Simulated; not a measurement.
## Ag(100) film of 3 layers: electron–phonon coupling and resistivity

Aim: how strongly do electrons couple to phonons in Ag(100) film of 3 layers, and what resistivity does that give?

Method: DFT PBEsol, scalar-relativistic, plane waves, PAW.

### Step 1. Starting point

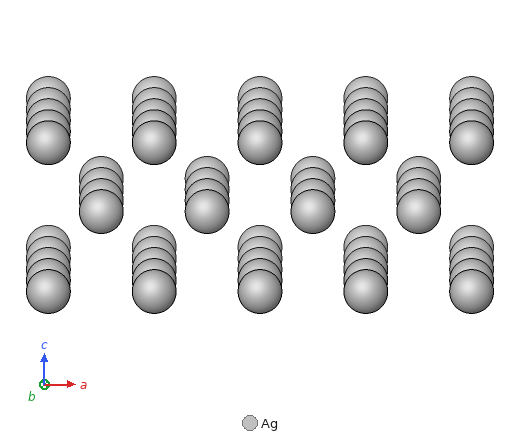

The starting structure, seen nearly edge on (silver light grey). 4×4×1 cells are drawn. Some periodic images of atoms are drawn too.

The cell holds 3 atoms: 3 Ag. Cell: a = 2.892 Å, b = 2.892 Å, c = 15.090 Å, α = 90.0°, β = 90.0°, γ = 90.0°. It derives from Ag. Vacuum lies along c.

Coordinates:

```cif
data_structure
_symmetry_space_group_name_H-M 'P 1'
_symmetry_Int_Tables_number 1
_cell_length_a 2.8921
_cell_length_b 2.8921
_cell_length_c 15.0900
_cell_angle_alpha 90.000
_cell_angle_beta 90.000
_cell_angle_gamma 90.000
_cell_volume 126.21
loop_
_atom_site_label
_atom_site_type_symbol
_atom_site_fract_x
_atom_site_fract_y
_atom_site_fract_z
_atom_site_occupancy
Ag1 Ag 0.00000 0.00000 0.36448 1
Ag2 Ag 0.50000 0.50000 0.50000 1
Ag3 Ag 0.00000 0.00000 0.63552 1
```

### Step 2. Relaxing cell and atoms

The structure is brought to rest under this functional.

Contents of input.yaml:

```yaml
crystal:
  lattice:
    - [2.89207, 0.0, 0.0]
    - [0.0, 2.89207, 0.0]
    - [0.0, 0.0, 15.09]
  atoms:
    - { symbol: Ag, position: [0.0, 0.0, 0.36447979] }
    - { symbol: Ag, position: [0.5, 0.5, 0.5] }
    - { symbol: Ag, position: [0.0, 0.0, 0.63552021] }
  periodic: [true, true, false]
kpoints:
  mp_grid: { grid: [10, 10, 1] }
hamiltonian:
  xc: pbesol
scf:
  occupations: { method: gaussian, width: 0.1 }
output:
  forces: true
  stress: true
  eigenvalues: true
  write_density: true
  write_potential: true
  elf: true
  volumetric_format: npy
relax:
  adjacent_minimum: "off"
  f_tol: 0.005
  max_steps: 80
  cell: { stress_2d_tol: 0.02 }
```

Started as:

```console
dft run input.yaml --threads 4 --pin off --max-ram 16384MiB --backend cpu --events-out ev --progress --plain --runs-dir out
```

Numbers of over 12 decimals in the logs are rounded to 6 here.

The log of the run:

```text
Warning: crystal.periodic: the lattice vector that does not repeat stood 0.000° off the slab's normal, 15.090 Å along it as the deck builds it. The run solves the slab on a vector along the normal, 31.980 Å long, with every atom where it was (on the deck's vector they left 11.00 Å outside them, and the widest stretch free of ions among them is 2.04 Å). A fractional position that the run reports is one of the run's ce [...]
crystal.periodic: the lattice vector that does not repeat stood 0.000° off the slab's normal, 15.090 Å along it as the deck builds it. The run solves the slab on a vector along the normal, 31.980 Å long, with every atom where it was (on the deck's vector they left 11.00 Å outside them, and the widest stretch free of ions among them is 2.04 Å). A fractional position that the run reports is one of the run's cell, which [...]
Engine: dft, aarch64-unknown-linux-gnu
Pseudopotentials: kind: paw
Pseudopotential: Ag, paw, valence charge 19, recommended cutoff 420 eV (normal), Ag.paw
Functional definition: PBEsol
  exchange = pbesol_x
  correlation = pbesol_c
Crystal: 3 atoms, lattice volume = 267.483 Å³
Basis set: ecut = 420 eV, 5191 PW (Γ), exchange–correlation on 40×40×432 points (8 copies of the dense FFT grid, shifted against one another)
Bands: 35, of which v1, the nominal top of the filled ones, is band 29 counted from 1 (28 counted from 0)
Symmetry: 16 space group operations
Space group: P4/mmm (ITA 123), of the structure as read, at distance tolerance 6.4e-5 Å
k-points: 21 of 100
Non-local potential: Ag, projectors of the file, l = 0: 3, l = 1: 2, l = 2: 2, l = 3: 1
PAW form: soft (Blöchl's): semilocal exchange-correlation on the pseudo side does not see the compensation charge
PAW frozen core: Ag, regenerated for the run's functional, and the local potential with it (the file was generated under x = pbe(κ = 0.804, μ = 0.219515), c = pbe(β = 0.066725))
PAW one-centre angular grid: Ag, 590 points (default); XC on 64 Gauss nodes
Initial density: superposition of atomic densities (neutral atoms: chi_scale 0, normalization atom), corrected by the library's trained network
Initial wavefunctions: pseudopotential atomic-orbital guess
Functional: x = pbesol(κ = 0.804, μ = 0.123457), c = pbesol(β = 0.046)
SCF iter   1: F=—  HF=-22565.545048 eV  |F-HF|=—  |Δ(HF+E_count)|=         —  Δρ=4.05e-3  dr2=4.48e-2  ethr=1.77e-3  ⟨swp⟩=15.1  Hψ=5177  notcnv=0
preconditioner: auto → LDOS  [insulator: Δε(μ)=0.198 eV  Ē_g=8.843 eV  σ=0.100 eV  W_gap=0.62  n_scr=20 (ndim 8)  ℏωp=13.0 eV  f_vac=0.755  D(μ)=0.43/eV (n_scr^D=4)  ε∞_Penn≈3.2  β→1.0]
SCF iter   2: F=—  HF=-22565.561585 eV  |F-HF|=—  |Δ(HF+E_count)|=   1.65e-2  Δρ=6.26e-3  dr2=9.25e-2  ethr=7.86e-5  ⟨swp⟩=3.0  Hψ=1949  notcnv=0  defer=39
SCF iter   3: F=—  HF=-22565.535414 eV  |F-HF|=—  |Δ(HF+E_count)|=   2.62e-2  Δρ=6.87e-4  dr2=1.19e-3  ethr=7.86e-5  ⟨swp⟩=2.3  Hψ=1489  notcnv=0  defer=39
SCF iter   4: F=—  HF=-22565.535061 eV  |F-HF|=—  |Δ(HF+E_count)|=   3.53e-4  Δρ=3.27e-4  dr2=2.68e-4  ethr=2.09e-6  ⟨swp⟩=3.7  Hψ=1771  notcnv=0  defer=39
SCF iter   5: F=—  HF=-22565.534996 eV  |F-HF|=—  |Δ(HF+E_count)|=   6.54e-5  Δρ=2.61e-5  dr2=2.13e-6  ethr=4.70e-7  ⟨swp⟩=2.8  Hψ=1295  notcnv=0  defer=39
SCF iter   6: F=—  HF=-22565.534995 eV  |F-HF|=—  |Δ(HF+E_count)|=   1.06e-6  Δρ=1.18e-5  dr2=1.69e-6  ethr=3.74e-9  ⟨swp⟩=3.8  Hψ=1819  notcnv=0  defer=36
iter 7 did not close the SCF: its close was put off until two iterations running show no level that it waits for move by more than its bar (scf_convergence_deferred on its scf_iter line)
SCF iter   7: F=-22565.534994 eV  HF=-22565.534994 eV  |F-HF|=5.89e-8  |Δ(HF+E_count)|=   2.16e-7  Δρ=2.97e-6  dr2=3.14e-8  ethr=1.75e-10  ⟨swp⟩=25.5  Hψ=8312  notcnv=0
iter 8 did not close the SCF: its close was put off until two iterations running show no level that it waits for move by more than its bar (scf_convergence_deferred on its scf_iter line)
SCF iter   8: F=-22565.534994 eV  HF=-22565.534994 eV  |F-HF|=1.06e-8  |Δ(HF+E_count)|=   6.25e-8  Δρ=8.46e-7  dr2=1.21e-9  ethr=5.50e-11  ⟨swp⟩=12.1  Hψ=5657  notcnv=0
SCF iter   9: F=-22565.534994 eV  HF=-22565.534994 eV  |F-HF|=9.82e-11  |Δ(HF+E_count)|=   1.06e-8  Δρ=8.81e-8  dr2=4.52e-11  ethr=2.12e-12  ⟨swp⟩=10.2  Hψ=5060  notcnv=0
SCF 1 converged in 9 iterations: F = -22565.534994 eV  dr2 = 4.52e-11
  greatest PAW one-centre occupation: 1.001 electrons in one spin orbital (limit 2), on the Ag atom at site 1 (counted from 0), in its partial waves of l = 0
relax step   1: F+E_penalty+E_count = -22565.53499444 eV  Δ(F+E_penalty+E_count) = +0.000e0 eV  max|allowed force component| = 2.905e-1 eV/Å  Δτ_max = 0.0000 Å  P = -4.726 N/m  Ω = 267.483 Å³  fix = [c, alpha, beta]  reactions: c -0.000 N/m  (9 SCF iters, dr2 threshold 1.00e-7 eV, accepted)
Crystal: 3 atoms, lattice volume = 251.566 Å³
Basis set: ecut = 420 eV, 4975 PW (Γ), exchange–correlation on 40×40×432 points (8 copies of the dense FFT grid, shifted against one another)
Initial density: handed on by an earlier stage of this run
Initial wavefunctions: those handed on with the density
iter 1 solved again at ethr=8.01e-5 eV; its pass at ethr=3.10e-3 eV (dr2=4.56e-2 eV) is discarded
SCF iter   1: F=—  HF=-22565.603934 eV  |F-HF|=—  |Δ(HF+E_count)|=         —  Δρ=4.17e-3  dr2=4.68e-2  ethr=8.01e-5  ⟨swp⟩=2.9  Hψ=5200  notcnv=0
preconditioner: auto → LDOS  [insulator: Δε(μ)=0.159 eV  Ē_g=9.331 eV  σ=0.100 eV  W_gap=0.71  n_scr=20 (ndim 8)  ℏωp=13.4 eV  f_vac=0.760  D(μ)=0.67/eV (n_scr^D=6)  ε∞_Penn≈3.1  β→1.0]
SCF iter   2: F=—  HF=-22565.616700 eV  |F-HF|=—  |Δ(HF+E_count)|=   1.28e-2  Δρ=6.09e-3  dr2=9.83e-2  ethr=8.01e-5  ⟨swp⟩=2.9  Hψ=1697  notcnv=0
SCF iter   3: F=—  HF=-22565.591743 eV  |F-HF|=—  |Δ(HF+E_count)|=   2.50e-2  Δρ=1.54e-3  dr2=5.04e-3  ethr=8.01e-5  ⟨swp⟩=3.2  Hψ=1726  notcnv=0  defer=12
SCF iter   4: F=—  HF=-22565.591077 eV  |F-HF|=—  |Δ(HF+E_count)|=   6.66e-4  Δρ=3.71e-4  dr2=3.39e-4  ethr=8.84e-6  ⟨swp⟩=2.9  Hψ=1557  notcnv=0  defer=13
SCF iter   5: F=—  HF=-22565.590959 eV  |F-HF|=—  |Δ(HF+E_count)|=   1.18e-4  Δρ=1.31e-4  dr2=1.66e-5  ethr=5.94e-7  ⟨swp⟩=3.5  Hψ=1483  notcnv=0  defer=13
SCF iter   6: F=—  HF=-22565.590975 eV  |F-HF|=—  |Δ(HF+E_count)|=   1.66e-5  Δρ=3.65e-5  dr2=3.55e-6  ethr=2.91e-8  ⟨swp⟩=3.1  Hψ=1603  notcnv=0  defer=18
SCF iter   7: F=—  HF=-22565.590975 eV  |F-HF|=—  |Δ(HF+E_count)|=   3.37e-8  Δρ=1.85e-5  dr2=5.63e-7  ethr=6.23e-9  ⟨swp⟩=2.7  Hψ=1193  notcnv=0  defer=18
[...]
iter 8 did not close the SCF: its close was put off until two iterations running show no level that it waits for move by more than its bar (scf_convergence_deferred on its scf_iter line)
SCF iter   8: F=-22565.624322 eV  HF=-22565.624322 eV  |F-HF|=2.13e-9  |Δ(HF+E_count)|=   1.97e-8  Δρ=2.20e-6  dr2=1.15e-8  ethr=3.74e-11  ⟨swp⟩=10.6  Hψ=5897  notcnv=0
SCF iter   9: F=-22565.624322 eV  HF=-22565.624322 eV  |F-HF|=3.03e-9  |Δ(HF+E_count)|=   5.66e-9  Δρ=3.24e-7  dr2=1.62e-10  ethr=2.01e-11  ⟨swp⟩=10.6  Hψ=5881  notcnv=0
SCF 3 converged in 9 iterations: F = -22565.624322 eV  dr2 = 1.62e-10
relax step   3: F+E_penalty+E_count = -22565.62432249 eV  Δ(F+E_penalty+E_count) = -3.335e-2 eV  max|allowed force component| = 4.152e-2 eV/Å  Δτ_max = 0.0764 Å  P = -0.763 N/m  Ω = 252.242 Å³  energy of the carried Pulay correction = +8.211e-4 eV  fix = [c, alpha, beta]  reactions: c -0.000 N/m  (9 SCF iters, dr2 threshold 3.00e-7 eV, accepted)
[...]
relax step   4: F+E_penalty+E_count = -22565.63001084 eV  Δ(F+E_penalty+E_count) = -5.688e-3 eV  max|allowed force component| = 2.200e-2 eV/Å  Δτ_max = 0.0265 Å  P = -0.407 N/m  Ω = 248.904 Å³  energy of the carried Pulay correction = +1.007e-3 eV  fix = [c, alpha, beta]  reactions: c -0.000 N/m  (8 SCF iters, dr2 threshold 3.00e-7 eV, accepted)
[...]
relax step   5: F+E_penalty+E_count = -22565.63207740 eV  Δ(F+E_penalty+E_count) = -2.067e-3 eV  max|allowed force component| = 1.069e-3 eV/Å  Δτ_max = 0.0299 Å  P = +0.108 N/m  Ω = 245.176 Å³  energy of the carried Pulay correction = +1.218e-3 eV  fix = [c, alpha, beta]  reactions: c +0.000 N/m  (8 SCF iters, dr2 threshold 2.08e-7 eV, accepted)
[...]
relax step   6: F+E_penalty+E_count = -22565.63204434 eV  Δ(F+E_penalty+E_count) = +3.306e-5 eV  max|allowed force component| = 9.775e-3 eV/Å  Δτ_max = 0.0030 Å  P = -0.124 N/m  Ω = 246.055 Å³  energy of the carried Pulay correction = +1.168e-3 eV  fix = [c, alpha, beta]  reactions: c -0.000 N/m  (7 SCF iters, dr2 threshold 1.48e-8 eV, accepted)
[...]
relax step   7: F+E_penalty+E_count = -22565.63210743 eV  Δ(F+E_penalty+E_count) = -6.309e-5 eV  max|allowed force component| = 2.106e-4 eV/Å  Δτ_max = 0.0009 Å  P = -0.001 N/m  Ω = 245.750 Å³  energy of the carried Pulay correction = +1.186e-3 eV  fix = [c, alpha, beta]  reactions: c -0.000 N/m  (6 SCF iters, dr2 threshold 1.95e-8 eV, accepted)
Initial wavefunctions: pseudopotential atomic-orbital guess (no wavefunctions were taken with the density)
iter 1 solved again at ethr=3.95e-6 eV; its pass at ethr=3.10e-3 eV (dr2=2.25e-3 eV) is discarded
SCF iter   1: F=—  HF=-22565.630670 eV  |F-HF|=—  |Δ(HF+E_count)|=         —  Δρ=9.76e-5  dr2=3.72e-6  ethr=3.95e-6  ⟨swp⟩=4.4  Hψ=7411  notcnv=0
eigensolver tolerance schedule: the retry pair's looser diagonalisation over-reported the residual by 604.28 of it (diagonalisation noise at 3.38 of the residual, at the tolerance the schedule requests for it); recorded, not acted on — ethr = c·dr2/N_el stays at c = 1.0e-1
preconditioner: auto → LDOS  [metal: Δε(μ)=0.078 eV  Ē_g=9.378 eV  σ=0.100 eV  W_gap=0.41  n_scr=20 (ndim 8)  ℏωp=13.6 eV  f_vac=0.752  D(μ)=1.03/eV (n_scr^D=8)  β→1.0]
SCF iter   2: F=—  HF=-22565.630686 eV  |F-HF|=—  |Δ(HF+E_count)|=   1.62e-5  Δρ=4.94e-5  dr2=4.32e-6  ethr=6.53e-9  ⟨swp⟩=4.1  Hψ=2128  notcnv=0
SCF iter   3: F=—  HF=-22565.630685 eV  |F-HF|=—  |Δ(HF+E_count)|=   1.22e-6  Δρ=2.07e-5  dr2=8.11e-7  ethr=6.53e-9  ⟨swp⟩=3.0  Hψ=1470  notcnv=0
SCF iter   4: F=—  HF=-22565.630685 eV  |F-HF|=—  |Δ(HF+E_count)|=   1.15e-7  Δρ=5.24e-6  dr2=4.74e-8  ethr=1.42e-9  ⟨swp⟩=3.3  Hψ=1610  notcnv=0
SCF iter   5: F=—  HF=-22565.630685 eV  |F-HF|=—  |Δ(HF+E_count)|=   1.31e-8  Δρ=8.17e-7  dr2=1.47e-9  ethr=8.31e-11  ⟨swp⟩=3.1  Hψ=1546  notcnv=0
SCF iter   6: F=—  HF=-22565.630685 eV  |F-HF|=—  |Δ(HF+E_count)|=   1.78e-9  Δρ=1.69e-7  dr2=5.35e-11  ethr=2.57e-12  ⟨swp⟩=3.5  Hψ=1737  notcnv=0
SCF iter   7: F=—  HF=-22565.630685 eV  |F-HF|=—  |Δ(HF+E_count)|=  6.91e-10  Δρ=3.80e-8  dr2=8.98e-12  ethr=1.00e-12  ⟨swp⟩=1.7  Hψ=927  notcnv=0
SCF iter   8: F=—  HF=-22565.630685 eV  |F-HF|=—  |Δ(HF+E_count)|=  8.73e-11  Δρ=3.25e-8  dr2=3.25e-12  ethr=1.00e-12  ⟨swp⟩=14.2  Hψ=4936  notcnv=0
SCF iter   9: F=-22565.630685 eV  HF=-22565.630685 eV  |F-HF|=1.46e-11  |Δ(HF+E_count)|=  9.46e-11  Δρ=1.46e-8  dr2=4.36e-13  ethr=1.00e-12  ⟨swp⟩=7.8  Hψ=3674  notcnv=0
SCF 8 converged in 9 iterations: F = -22565.630685 eV  dr2 = 4.36e-13
relax step   8: F+E_penalty+E_count = -22565.63068478 eV  Δ(F+E_penalty+E_count) = +1.423e-3 eV  max|allowed force component| = 3.535e-4 eV/Å  Δτ_max = 0.0000 Å  P = +0.005 N/m  Ω = 245.750 Å³  fix = [c, alpha, beta]  reactions: c +0.000 N/m  stress off target by 5.11e-3 N/m on what of the cell is left free  SCF on the basis re-selected at this cell (its energy is not comparable with the rows above)  (9 SCF iters)
basis re-selected at this cell: Δ(F+E_penalty+E_count) = +1.423e-3 eV, ΔP = +0.006 N/m vs the last step (what re-selecting the basis moved, of the pressure what is left beyond the Pulay correction that the steps carried, after the strain that the cell walked since its last selection, with what the two solves' SCF thresholds leave and, on support functions, any second-order correction that the steps lacked; it is no m [...]
SCF converged after 9 iterations
Free energy (F): -22565.630685 eV
Harris-Foulkes:  -22565.630685 eV  (|F-HF|=1.46e-11)
Internal energy: -22565.625528 eV  (E = F + TS)
E sigma→0 (E₀):  -22565.628106 eV
Entropy (-TS):   -0.005157 eV (-1.719 meV/atom)
Fermi energy:    -4.473017 eV
--- Per-component energies (eV) ---
  E_band       = -1945.800149
  E_kinetic    = 1582.906408
  E_local      = -235562.929720  (includes V_loc(G=0)·N_el)
  E_nonlocal   = 248.399248
  E_hartree    = 116861.488588
  E_xc         = -549.892117
  E_vxc        = -701.497355  (∫ρ·V_xc dr)
  E_paw        = -11504.801652  (= ΣΔE_a)
  E_vpaw       = -1235.656702  (= ΣTr[D̂ρ^β])
  E_aug_tail   = 0.000858  (compensation charges beyond the density's cutoff)
  E_ewald      = 106358.234643
  E_core_change = 0.968217  (= ΣΔE_core)
  E_smearing   = -0.005157  (= −TS)
  E_closure    = -0.000000  (closes the sum)
  Σ components = -22565.630685   (vs F -22565.630685, Δ=0.00e0)
--- Forces (eV/Å), atoms counted from 1 ---
  atom   1  Ag    -0.00000000    -0.00000000    -0.00035354
  atom   2  Ag     0.00000000     0.00000000     0.00000000
  atom   3  Ag     0.00000000     0.00000000     0.00035354
  max |Σ_I F_I| component: 1.76e-29 eV/Å
--- 2D stress c σ (N/m, compression-positive) ---
        0.005105       0.000000      -0.000000
        0.000000       0.005105      -0.000000
       -0.000000      -0.000000       0.000000
  P = ½ c Tr σ = 0.0051 N/m
--- Band table (eV; the first three rows and the last of 21) ---
  k-point 0: bands = [... 25 lower, -7.5101, -7.4293, -7.4293, -7.3930, -5.5521, -3.6176, -0.2172 (-0.2384°), -0.0155 (-0.0785°), ... 2 higher]
  k-point 1: bands = [... 25 lower, -7.6566, -7.4899, -7.4818, -7.3773, -5.2551, -3.1796, -0.0306 (-0.0507°), 0.1908 (0.1243°), ... 2 higher]
  k-point 2: bands = [... 25 lower, -7.8747, -7.6281, -7.3892, -7.2419, -4.5253, -2.1228, 0.5274 (0.5103°), 0.8073 (0.7297°), ... 2 higher]
  k-point 20: bands = [... 25 lower, -6.7716, -6.7713, -1.4461, -1.4461, 1.2827, 1.2827, 3.2683, 3.5017, ... 2 higher]
  ° read free of the cell's end (the report's vacuum.weakly_bound_levels)
--- Relaxed structure (7 steps of the walk, 7 accepted, 1 SCFs on fresh bases) ---
  F+E_penalty+E_count = -22565.63068478 eV   max|allowed force component| = 3.535e-4 eV/Å   (the final SCF, on the basis selected at the relaxed cell)
  cell:  # Å, volume = 245.7499 Å³
    - [2.772091, 0, 0]
    - [0, 2.772091, 0]
    - [0, 0, 31.9799998756]
  atoms:
    - { symbol: Ag, position: [0, 0, 0.170692] }
    - { symbol: Ag, position: [0.500000, 0.500000, 0.235929] }
    - { symbol: Ag, position: [0, 0, 0.301165] }
```

Run time: 35 s. Hardware: 4 threads of Arm Neoverse V1, shared host; peak memory 0.63 GiB; 2.2 min of CPU time.

Relaxation path:

```csv
step,energy less that of the first step (eV),largest force component (eV/Å),volume (Å³)
1,0.0000,0.2905,267.48
2,-0.0560,0.4104,251.57
3,-0.0893,0.0415,252.24
4,-0.0950,0.0220,248.90
5,-0.0971,0.0011,245.18
6,-0.0971,0.0098,246.05
7,-0.0971,0.0002,245.75
8*,-0.0957,0.0004,245.75
```

Relaxation steps marked * repeat the geometry before them on a plane-wave basis chosen anew for their cell, so energy and pressure can jump there.

Forces are held to the 16 operations that the run works with; a distortion that breaks them can't arise in this run.

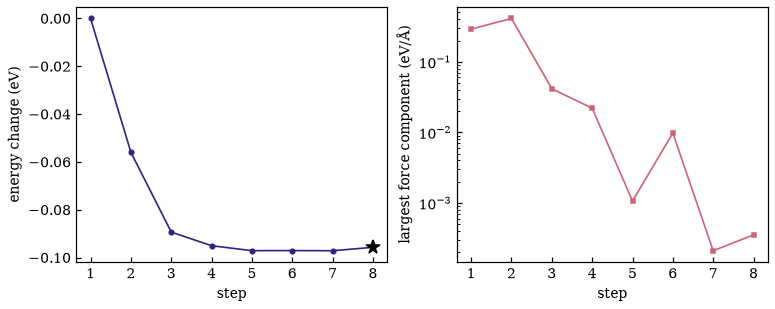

Energy and largest force along the relaxation. Stars mark steps on a basis chosen anew.

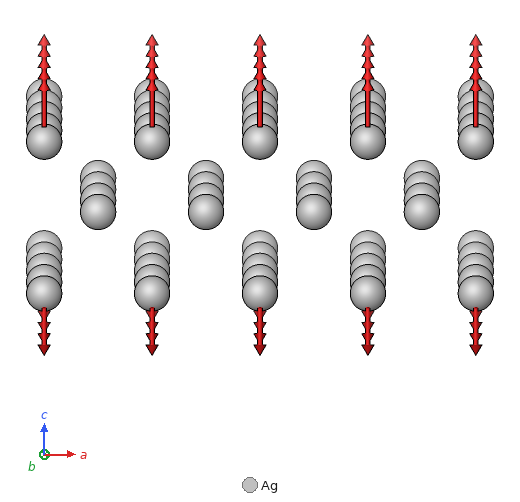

Displacements in the relaxation, exaggerated, measured against the changing cell; the longest in the cell stands for 0.04 Å. 4×4×1 cells are drawn. Some periodic images of atoms are drawn too.

```csv
cell as run,before,after,change
a (Å),2.892,2.772,-4.1 %
b (Å),2.892,2.772,-4.1 %
```

The atoms that moved most (Å, along periodic axes as changes of fractional coordinates times the final cell, across vacuum about the mean position):

```csv
atom,dx,dy,dz,length
Ag1,0.000,0.000,-0.041,0.041
Ag3,0.000,0.000,0.041,0.041
```

Final coordinates:

```xyz
3
Lattice="2.7721 0.0000 0.0000 0.0000 2.7721 0.0000 0.0000 0.0000 31.9800" Properties=species:S:1:pos:R:3
Ag    0.0000    0.0000    5.4587
Ag    1.3860    1.3860    7.5450
Ag    0.0000    0.0000    9.6313
```

Numbers from this step:

| Quantity | Value |
| --- | --- |
| metallic on mesh | yes |
| gap on the k-mesh | 0 eV |

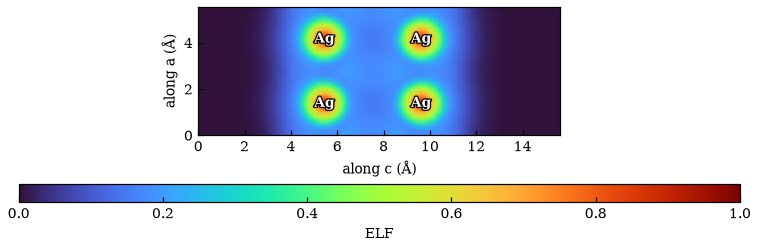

ELF in the ca plane at fractional y = 1.000, with atoms of Ag within 0.2 Å of it. It is the smooth field of the valence electrons, not physical close to the nuclei. The map starts off the cell's origin, so that atoms lie inside it. The far vacuum is left out of the map.

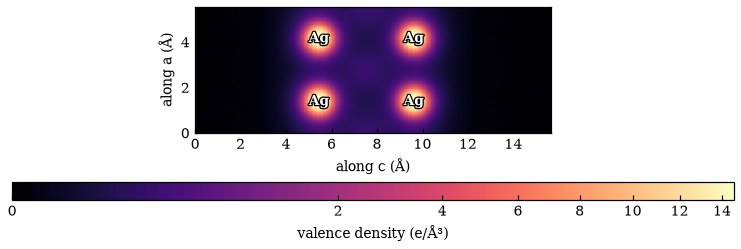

Valence density in the ca plane at fractional y = 1.000, with atoms of Ag within 0.2 Å of it. It is the smooth field of the valence electrons, not physical close to the nuclei. The map starts off the cell's origin, so that atoms lie inside it. The colour scale is stretched toward low values. The far vacuum is left out of the map.

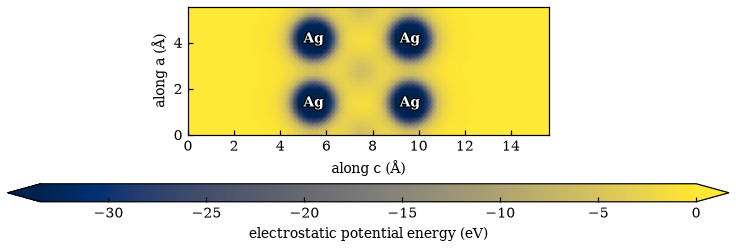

Electrostatic potential energy in the ca plane at fractional y = 1.000, with atoms of Ag within 0.2 Å of it. With pseudopotentials it is smooth inside the atoms' cores, unlike the true potential. The map starts off the cell's origin, so that atoms lie inside it. The far vacuum is left out of the map.

The relaxation ends with a largest force component of 3.5e-4 eV/Å.

(Continued in part 2 of 4.)

[Logs are printed without paths, hosts, clocks, repeated set-up lines and the standing remarks that a program may print on its own settings, such as how far it seeks lower states.]

[Hosts, paths, dates, database ids (printed as entryN), source tags and the programs' standing remarks are cut or masked in the printed files.]
